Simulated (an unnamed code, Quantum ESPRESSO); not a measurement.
# Gate doping of 1T-NiTe2, 1 layer, part 3 of 7

Aim: where the induced charge goes and how the bands change when 1T-NiTe2, 1 layer is doped by a gate.

Quantum ESPRESSO 7.5; plane-wave DFT, PBE, GBRV ultrasoft pseudopotentials; geometry by the unnamed code with PAW datasets.

So far. Step 3 (SCF with pw.x: neutral sheet, no gate): By band count these two levels touch or overlap: there is no gap, and they are no band edges. Step 3 (SCF with pw.x: neutral sheet, no gate): The run needed 23 iterations to bring the estimated error under 1e-07 Ry.

## 6. Band structure: neutral sheet, no gate

The density is frozen and the levels are solved along a path.

g0.bands.in

```
&control
  prefix = 'g0.bands'
  outdir = './out'
  pseudo_dir = './pseudo'
  calculation = 'bands'
  tefield = .true.
  dipfield = .true.
/
&system
  ibrav = 0
  nat = 3
  ntyp = 2
  ecutwfc = 40
  ecutrho = 200
  occupations = 'smearing'
  smearing = 'fd'
  degauss = 0.004
  edir = 3
  emaxpos = 0.224696
  eopreg = 0.01
  eamp = 0.0
  nbnd = 21
/
&electrons
  conv_thr = 1e-07
  mixing_beta = 0.4
  electron_maxstep = 120
  mixing_mode = 'local-TF'
/
ATOMIC_SPECIES
  Te  127.6000  te_pbe_v1.uspp.F.UPF
  Ni  58.6934  ni_pbe_v1.4.uspp.F.UPF
CELL_PARAMETERS angstrom
  3.78741583233186 0.00000000000000 0.00000000000000
  -1.89370791616593 3.27999832549477 0.00000000000000
  0.00000000000000 0.00000000000000 24.50396166100000
ATOMIC_POSITIONS crystal
  Te  0.666666666667 0.333333333333 0.444446763712
  Ni  -0.000000000000 0.000000000000 0.499999998952
  Te  0.333333333333 0.666666666667 0.555553237336
K_POINTS crystal_b
4
  0.0000000000 0.0000000000 0.0000000000 14
  0.5000000000 0.0000000000 0.0000000000 14
  0.3333333333 0.3333333333 0.0000000000 14
  0.0000000000 0.0000000000 0.0000000000 1
```

Started as:

```
> cp -r out/g0.save out/g0.bands.save
> cp out/g0.xml out/g0.bands.xml
> OMP_NUM_THREADS=1 mpirun -n 4 pw.x -nk 4 -in g0.bands.in > g0.bands.out
```

The log of the run:

```text
[banner, memory and clock lines left out]
Program PWSCF v.7.5 starts

          URL

     Presently no symmetry can be used with electric field

     Atomic positions and unit cell read from directory:
     ./out/g0.bands.save/

     G-vector sticks info

     bravais-lattice index     =            0
     lattice parameter (alat)  =       7.1572  a.u.
     unit-cell volume          =    2054.2321 (a.u.)^3
     number of atoms/cell      =            3
     number of atomic types    =            2
     number of electrons       =        30.00
     number of Kohn-Sham states=           21
     kinetic-energy cutoff     =      40.0000  Ry
     charge density cutoff     =     200.0000  Ry
     Exchange-correlation=  SLA  PW   PBX  PBC
                           (   1   4   3   4   0   0   0)

     celldm(1)=   7.157179  celldm(2)=   0.000000  celldm(3)=   0.000000
     celldm(4)=   0.000000  celldm(5)=   0.000000  celldm(6)=   0.000000

     crystal axes: (cart. coord. in units of alat)
               a(1) = (   1.000000   0.000000   0.000000 )
               a(2) = (  -0.500000   0.866025   0.000000 )
               a(3) = (   0.000000   0.000000   6.469837 )

     reciprocal axes: (cart. coord. in units 2 pi/alat)
               b(1) = (  1.000000  0.577350 -0.000000 )
               b(2) = (  0.000000  1.154701  0.000000 )
               b(3) = (  0.000000 -0.000000  0.154563 )

     PseudoPot. # 1 for Te read from file:
     ./pseudo/te_pbe_v1.uspp.F.UPF
     Pseudo is Ultrasoft + core correction, Zval =  6.0
     Generated by new atomic code, or converted to UPF format
     Using radial grid of  891 points,  5 beta functions with:
                l(1) =   0
                l(2) =   0
                l(3) =   1
                l(4) =   1
                l(5) =   2
     Q(r) pseudized with  6 coefficients,  rinner =    1.800   1.800   1.800
                                                       1.800   1.800

     PseudoPot. # 2 for Ni read from file:
     ./pseudo/ni_pbe_v1.4.uspp.F.UPF
     Pseudo is Ultrasoft + core correction, Zval = 18.0
     Generated by new atomic code, or converted to UPF format
     Using radial grid of  865 points,  6 beta functions with:
                l(1) =   0
                l(2) =   0
                l(3) =   1
                l(4) =   1
                l(5) =   2
                l(6) =   2
     Q(r) pseudized with 10 coefficients,  rinner =    0.980   0.980   0.980
                                                       0.980   0.980

     atomic species   valence    mass     pseudopotential
     Te                6.00   127.60000     Te( 1.00)
     Ni               18.00    58.69340     Ni( 1.00)

     No symmetry found

   Cartesian axes

     site n.     atom                  positions (alat units)
         1        Te     tau(   1) = (   0.5000000   0.2886751   2.8754979  )
         2        Ni     tau(   2) = (   0.0000000   0.0000000   3.2349183  )
         3        Te     tau(   3) = (  -0.0000000   0.5773503   3.5943387  )

     number of k points=    43  Fermi-Dirac smearing, width (Ry)=  0.0040
                       cart. coord. in units 2pi/alat
        k(    1) = (   0.0000000   0.0000000   0.0000000), wk =   0.0465116
        k(    2) = (   0.0357143   0.0206197   0.0000000), wk =   0.0465116
        k(    3) = (   0.0714286   0.0412393   0.0000000), wk =   0.0465116
        k(    4) = (   0.1071429   0.0618590   0.0000000), wk =   0.0465116
        k(    5) = (   0.1428571   0.0824786   0.0000000), wk =   0.0465116
        k(    6) = (   0.1785714   0.1030983   0.0000000), wk =   0.0465116
        k(    7) = (   0.2142857   0.1237179   0.0000000), wk =   0.0465116
        k(    8) = (   0.2500000   0.1443376   0.0000000), wk =   0.0465116
        k(    9) = (   0.2857143   0.1649572   0.0000000), wk =   0.0465116
        k(   10) = (   0.3214286   0.1855769   0.0000000), wk =   0.0465116
        k(   11) = (   0.3571429   0.2061965   0.0000000), wk =   0.0465116
        k(   12) = (   0.3928571   0.2268162   0.0000000), wk =   0.0465116
        k(   13) = (   0.4285714   0.2474358   0.0000000), wk =   0.0465116
        k(   14) = (   0.4642857   0.2680555   0.0000000), wk =   0.0465116
        k(   15) = (   0.5000000   0.2886751   0.0000000), wk =   0.0465116
        k(   16) = (   0.4880952   0.3092948   0.0000000), wk =   0.0465116
        k(   17) = (   0.4761905   0.3299144   0.0000000), wk =   0.0465116
        k(   18) = (   0.4642857   0.3505341   0.0000000), wk =   0.0465116
        k(   19) = (   0.4523810   0.3711537   0.0000000), wk =   0.0465116
        k(   20) = (   0.4404762   0.3917734   0.0000000), wk =   0.0465116
        k(   21) = (   0.4285714   0.4123930   0.0000000), wk =   0.0465116
        k(   22) = (   0.4166667   0.4330127   0.0000000), wk =   0.0465116
        k(   23) = (   0.4047619   0.4536324   0.0000000), wk =   0.0465116
        k(   24) = (   0.3928571   0.4742520   0.0000000), wk =   0.0465116
        k(   25) = (   0.3809524   0.4948717   0.0000000), wk =   0.0465116
        k(   26) = (   0.3690476   0.5154913   0.0000000), wk =   0.0465116
        k(   27) = (   0.3571429   0.5361110   0.0000000), wk =   0.0465116
        k(   28) = (   0.3452381   0.5567306   0.0000000), wk =   0.0465116
        k(   29) = (   0.3333333   0.5773503   0.0000000), wk =   0.0465116
        k(   30) = (   0.3095238   0.5361110   0.0000000), wk =   0.0465116
        k(   31) = (   0.2857143   0.4948717   0.0000000), wk =   0.0465116
        k(   32) = (   0.2619048   0.4536324   0.0000000), wk =   0.0465116
        k(   33) = (   0.2380952   0.4123930   0.0000000), wk =   0.0465116
        k(   34) = (   0.2142857   0.3711537   0.0000000), wk =   0.0465116
        k(   35) = (   0.1904762   0.3299144   0.0000000), wk =   0.0465116
        k(   36) = (   0.1666667   0.2886751   0.0000000), wk =   0.0465116
        k(   37) = (   0.1428571   0.2474358   0.0000000), wk =   0.0465116
        k(   38) = (   0.1190476   0.2061965   0.0000000), wk =   0.0465116
        k(   39) = (   0.0952381   0.1649572   0.0000000), wk =   0.0465116
        k(   40) = (   0.0714286   0.1237179   0.0000000), wk =   0.0465116
        k(   41) = (   0.0476190   0.0824786   0.0000000), wk =   0.0465116
        k(   42) = (   0.0238095   0.0412393   0.0000000), wk =   0.0465116
        k(   43) = (   0.0000000   0.0000000   0.0000000), wk =   0.0465116

     Dense  grid:    98003 G-vectors     FFT dimensions: (  36,  36, 216)

     Smooth grid:    70273 G-vectors     FFT dimensions: (  30,  30, 192)

     Check: negative core charge=   -0.000002

     The potential is recalculated from file :
     ./out/g0.bands.save/charge-density

[...]
-105.1348 -65.5382 -65.5374 -65.5347 -12.9477 -12.2289  -7.1508  -5.9111
    -4.6813  -4.5862  -3.7167  -3.5682  -3.4529  -3.1795  -3.0259  -0.6057
    -0.0357   1.7450   3.6809   3.8981   4.7670

          k = 0.4643 0.2681 0.0000 (  8782 PWs)   bands (ev):

  -105.1348 -65.5382 -65.5373 -65.5347 -12.7928 -12.2755  -7.2840  -5.9650
    -4.6790  -4.5486  -3.6130  -3.5064  -3.4558  -3.3426  -3.1824  -0.5833
    -0.0455   1.6892   3.7541   3.9560   4.5334

          k = 0.5000 0.2887 0.0000 (  8800 PWs)   bands (ev):

  -105.1348 -65.5383 -65.5374 -65.5347 -12.7268 -12.3042  -7.3295  -5.9835
    -4.6785  -4.5391  -3.4974  -3.4906  -3.4848  -3.3657  -3.3104  -0.5772
    -0.0488   1.6716   3.7442   4.1296   4.3067

          k = 0.4881 0.3093 0.0000 (  8786 PWs)   bands (ev):

  -105.1348 -65.5382 -65.5373 -65.5347 -12.7241 -12.3026  -7.3249  -5.9821
    -4.6780  -4.5443  -3.5986  -3.4950  -3.4753  -3.3016  -3.2993  -0.5768
    -0.0833   1.7053   3.7975   4.1386   4.3132

          k = 0.4762 0.3299 0.0000 (  8796 PWs)   bands (ev):

  -105.1348 -65.5383 -65.5374 -65.5347 -12.7159 -12.2982  -7.3110  -5.9778
    -4.6765  -4.5627  -3.7459  -3.5207  -3.4761  -3.2719  -3.2142  -0.5762
    -0.1798   1.8035   3.9500   4.1661   4.3334

          k = 0.4643 0.3505 0.0000 (  8802 PWs)   bands (ev):

  -105.1348 -65.5383 -65.5374 -65.5347 -12.7024 -12.2911  -7.2881  -5.9711
    -4.6734  -4.6023  -3.8983  -3.5543  -3.4798  -3.2367  -3.1422  -0.5773
    -0.3213   1.9578   4.1792   4.2140   4.3723

          k = 0.4524 0.3712 0.0000 (  8808 PWs)   bands (ev):

  -105.1348 -65.5382 -65.5374 -65.5347 -12.6838 -12.2818  -7.2564  -5.9625
    -4.6779  -4.6682  -4.0310  -3.5923  -3.4852  -3.1995  -3.0870  -0.5822
    -0.4873   2.1542   4.2855   4.3731   4.5211

          k = 0.4405 0.3918 0.0000 (  8792 PWs)   bands (ev):

  -105.1348 -65.5382 -65.5374 -65.5347 -12.6602 -12.2711  -7.2163  -5.9527
    -4.8017  -4.6598  -4.1240  -3.6341  -3.4923  -3.1638  -3.0460  -0.6589
    -0.5928   2.3745   4.3856   4.4429   4.8472

          k = 0.4286 0.4124 0.0000 (  8794 PWs)   bands (ev):

  -105.1348 -65.5382 -65.5375 -65.5347 -12.6321 -12.2597  -7.1686  -5.9429
    -4.9687  -4.6473  -4.1754  -3.6807  -3.5006  -3.1324  -3.0167  -0.8207
    -0.6103   2.5960   4.5103   4.5177   5.0712

          k = 0.4167 0.4330 0.0000 (  8784 PWs)   bands (ev):

  -105.1348 -65.5382 -65.5375 -65.5347 -12.5999 -12.2488  -7.1141  -5.9340
    -5.1593  -4.6295  -4.1979  -3.7331  -3.5102  -3.1073  -2.9967  -0.9603
    -0.6358   2.7939   4.5865   4.6591   4.9732

          k = 0.4048 0.4536 0.0000 (  8792 PWs)   bands (ev):

  -105.1348 -65.5381 -65.5376 -65.5347 -12.5640 -12.2396  -7.0545  -5.9274
    -5.3555  -4.6055  -4.2039  -3.7927  -3.5207  -3.0894  -2.9843  -1.0693
    -0.6699   2.9468   4.6715   4.6935   5.0837

          k = 0.3929 0.4743 0.0000 (  8799 PWs)   bands (ev):

  -105.1348 -65.5381 -65.5376 -65.5347 -12.5250 -12.2337  -6.9918  -5.9243
    -5.5432  -4.5745  -4.2008  -3.8601  -3.5320  -3.0784  -2.9783  -1.1426
    -0.7129   3.0439   4.6643   4.7640   5.3665

          k = 0.3810 0.4949 0.0000 (  8795 PWs)   bands (ev):

  -105.1348 -65.5381 -65.5377 -65.5347 -12.4837 -12.2327  -6.9296  -5.9259
    -5.7116  -4.5360  -4.1934  -3.9343  -3.5433  -3.0717  -2.9781  -1.1793
    -0.7646   3.0894   4.6638   4.8610   5.7188

          k = 0.3690 0.5155 0.0000 (  8795 PWs)   bands (ev):

  -105.1348 -65.5380 -65.5378 -65.5347 -12.4408 -12.2383  -6.8731  -5.9331
    -5.8499  -4.4904  -4.1849  -4.0126  -3.5539  -3.0665  -2.9832  -1.1819
    -0.8244   3.0986   4.7024   4.9561   6.1019

          k = 0.3571 0.5361 0.0000 (  8811 PWs)   bands (ev):

  -105.1348 -65.5380 -65.5378 -65.5347 -12.3971 -12.2523  -6.8292  -5.9478
    -5.9462  -4.4397  -4.1780  -4.0893  -3.5630  -3.0594  -2.9934  -1.1554
    -0.8912   3.0896   4.7742   5.0341   6.0764

          k = 0.3452 0.5567 0.0000 (  8805 PWs)   bands (ev):

  -105.1348 -65.5380 -65.5379 -65.5347 -12.3537 -12.2761  -6.8042  -5.9950
    -5.9661  -4.3911  -4.1749  -4.1531  -3.5692  -3.0474  -3.0087  -1.1053
    -0.9630   3.0774   4.8716   5.0606   5.8964

          k = 0.3333 0.5774 0.0000 (  8817 PWs)   bands (ev):

  -105.1348 -65.5379 -65.5379 -65.5347 -12.3128 -12.3100  -6.7976  -5.9919
    -5.9904  -4.3674  -4.1785  -4.1776  -3.5717  -3.0291  -3.0287  -1.0376
    -1.0374   3.0719   4.9879   4.9896   5.8325

          k = 0.3095 0.5361 0.0000 (  8809 PWs)   bands (ev):

  -105.1348 -65.5380 -65.5379 -65.5347 -12.4194 -12.2348  -6.7985  -6.0516
    -5.8673  -4.4272  -4.2103  -4.0696  -3.5604  -3.0824  -2.9660  -1.1827
    -0.8698   3.1004   4.6235   5.2665   5.9822

          k = 0.2857 0.4949 0.0000 (  8795 PWs)   bands (ev):

  -105.1348 -65.5380 -65.5377 -65.5347 -12.5779 -12.1757  -6.7481  -6.1096
    -5.6647  -4.4872  -4.2848  -3.8915  -3.5262  -3.1467  -2.8632  -1.3030
    -0.6909   3.1888   4.2196   5.5783   5.8190

          k = 0.2619 0.4536 0.0000 (  8815 PWs)   bands (ev):

  -105.1348 -65.5381 -65.5376 -65.5348 -12.7799 -12.1415  -6.6096  -6.1433
    -5.4413  -4.5030  -4.4009  -3.6990  -3.4795  -3.2024  -2.7160  -1.3785
    -0.5356   3.3239   3.8863   5.3043   5.7629

          k = 0.2381 0.4124 0.0000 (  8771 PWs)   bands (ev):

  -105.1348 -65.5380 -65.5375 -65.5347 -13.0127 -12.1364  -6.3842  -6.1347
    -5.2313  -4.5484  -4.4753  -3.5035  -3.4511  -3.2069  -2.5253  -1.3956
    -0.4348   3.4750   3.6550   4.8341   5.2973

          k = 0.2143 0.3712 0.0000 (  8743 PWs)   bands (ev):

  -105.1348 -65.5379 -65.5374 -65.5347 -13.2613 -12.1611  -6.0939  -6.0760
    -5.0595  -4.7056  -4.4114  -3.4608  -3.3038  -3.1330  -2.3026  -1.3455
    -0.4079   3.5250   3.5928   4.4208   4.8588

          k = 0.1905 0.3299 0.0000 (  8745 PWs)   bands (ev):

  -105.1348 -65.5378 -65.5374 -65.5348 -13.5119 -12.2118  -5.9692  -5.7920
    -4.9372  -4.8263  -4.3200  -3.4765  -3.0896  -3.0130  -2.0700  -1.2222
    -0.4513   3.4565   3.6080   4.0971   4.4724

          k = 0.1667 0.2887 0.0000 (  8751 PWs)   bands (ev):

  -105.1348 -65.5377 -65.5373 -65.5348 -13.7528 -12.2818  -5.8245  -5.6103
    -4.8498  -4.8037  -4.2112  -3.4763  -2.8739  -2.8460  -1.8602  -1.0262
    -0.5331   3.3808   3.4558   3.9063   4.1621

          k = 0.1429 0.2474 0.0000 (  8777 PWs)   bands (ev):

  -105.1348 -65.5376 -65.5373 -65.5348 -13.9751 -12.3626  -5.6560  -5.6382
    -4.8373  -4.5214  -4.0960  -3.4528  -2.7184  -2.5607  -1.7180  -0.7712
    -0.5986   3.2127   3.2577   3.7172   4.0174

          k = 0.1190 0.2062 0.0000 (  8749 PWs)   bands (ev):

  -105.1348 -65.5375 -65.5372 -65.5348 -14.1721 -12.4459  -5.7567  -5.4789
    -4.8429  -4.1876  -3.9855  -3.3976  -2.5219  -2.2312  -1.6819  -0.5916
    -0.4859   2.9740   3.1039   3.4863   4.0262

          k = 0.0952 0.1650 0.0000 (  8773 PWs)   bands (ev):

  -105.1348 -65.5374 -65.5372 -65.5349 -14.3387 -12.5240  -5.8850  -5.3074
    -4.8616  -3.9372  -3.8887  -3.3074  -2.2413  -1.9033  -1.7093  -0.5001
    -0.2094   2.7663   2.9511   3.2797   3.8735

          k = 0.0714 0.1237 0.0000 (  8779 PWs)   bands (ev):

  -105.1348 -65.5373 -65.5371 -65.5349 -14.4715 -12.5908  -5.9963  -5.1542
    -4.8844  -3.8104  -3.8032  -3.2102  -1.9023  -1.8611  -1.4590  -0.3424
     0.0181   2.5959   2.8182   3.1121   3.7166

          k = 0.0476 0.0825 0.0000 (  8783 PWs)   bands (ev):

  -105.1348 -65.5372 -65.5371 -65.5349 -14.5680 -12.6418  -6.0804  -5.0316
    -4.9049  -3.7532  -3.7416  -3.1405  -2.0082  -1.4397  -1.1696  -0.1230
     0.1645   2.4648   2.7125   2.9870   3.5293

          k = 0.0238 0.0412 0.0000 (  8763 PWs)   bands (ev):

  -105.1348 -65.5371 -65.5370 -65.5349 -14.6264 -12.6736  -6.1324  -4.9514
    -4.9185  -3.7186  -3.7145  -3.1027  -2.0873  -1.0877  -0.9970   0.1151
     0.2222   2.3784   2.6356   2.9080   3.2955

          k = 0.0000 0.0000 0.0000 (  8739 PWs)   bands (ev):

  -105.1348 -65.5370 -65.5370 -65.5349 -14.6460 -12.6844  -6.1500  -4.9233
    -4.9233  -3.7068  -3.7068  -3.0909  -2.1160  -0.9433  -0.9433   0.2284
     0.2284   2.3472   2.6021   2.8806   3.1787

     XML data file, pseudopotentials, collected wavefunctions

[key lines of the parts left out:]
Dipole field         -0.0000 Ry au,
```

Numbers from this step:

```
valence top, on the run's zero       : -0.9433 eV
conduction bottom, on the run's zero : -1.396 eV
```

Band numbers count within the set of bands kept for display. The electronic bands at the labelled points (eV, zero at the Fermi level; # counts the bands kept):

```tsv
point	#6	#7	#8	#9	#10	#11	#12	#13
Γ	-1.77	-0.79	0.38	0.38	1.55	1.55	3.67	3.93
M	-2.17	-2.16	-2.04	-1.99	0.75	1.28	3.00	5.07
K	-2.85	-2.25	-1.70	-1.70	0.29	0.29	4.40	6.31
Γ	-1.77	-0.79	0.38	0.38	1.55	1.55	3.67	3.93
```

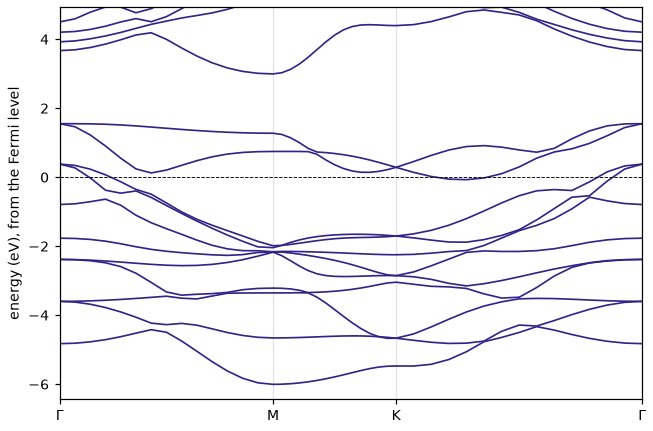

Electronic bands along the path.

By band count these two levels touch or overlap: there is no gap, and they are no band edges.

(Continued in part 4 of 7.)

[Logs are printed without paths, hosts, clocks, repeated set-up lines and the standing remarks that a program may print on its own settings, such as how far it seeks lower states.]

[Hosts, paths, dates, database ids (printed as entryN), source tags and the programs' standing remarks are cut or masked in the printed files.]

[Maps of the electrostatic potential energy from the unnamed code leave out the sawtooth potential of an applied field or a dipole correction, so their vacuum need not be flat; planar profiles and work functions include it.]
